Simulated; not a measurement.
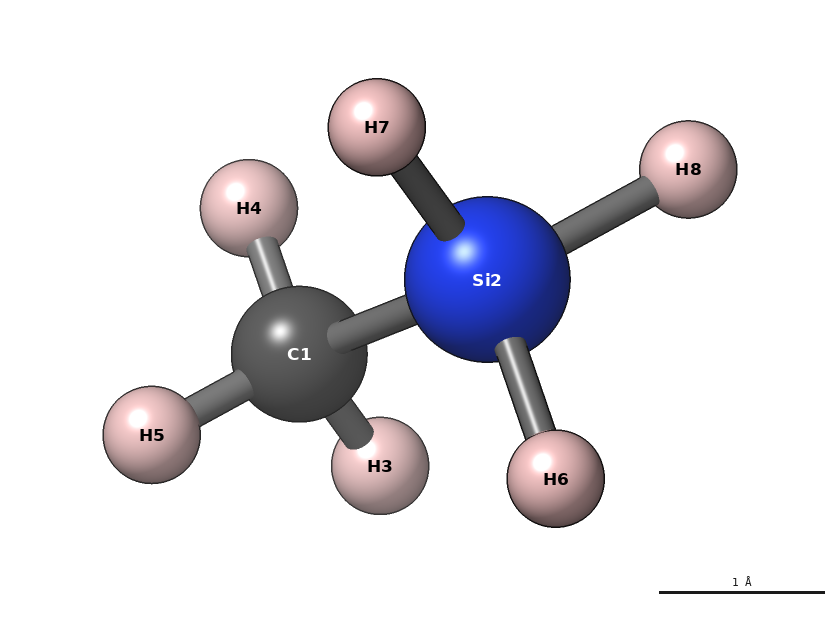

Atoms carry their numbers in the input. Computed geometry: PBE0-D4/def2-TZVP optimisation. No frequency run is at hand to confirm it as a minimum.

List the bonds and their lengths.

```json
{"bond": "C1–Si2", "length (Å)": "1.871"}
{"bond": "C1–H3", "length (Å)": "1.092"}
{"bond": "C1–H4", "length (Å)": "1.092"}
{"bond": "C1–H5", "length (Å)": "1.092"}
{"bond": "Si2–H6", "length (Å)": "1.488"}
{"bond": "Si2–H7", "length (Å)": "1.488"}
{"bond": "Si2–H8", "length (Å)": "1.488"}
```

Run time: the PBE0-D4/def2-TZVP relaxation behind this (8 atoms in its input) took 1.3 s (wall time) on 4 threads of AMD EPYC 9R45. The host was shared, so the time is rough. The program was a development build.
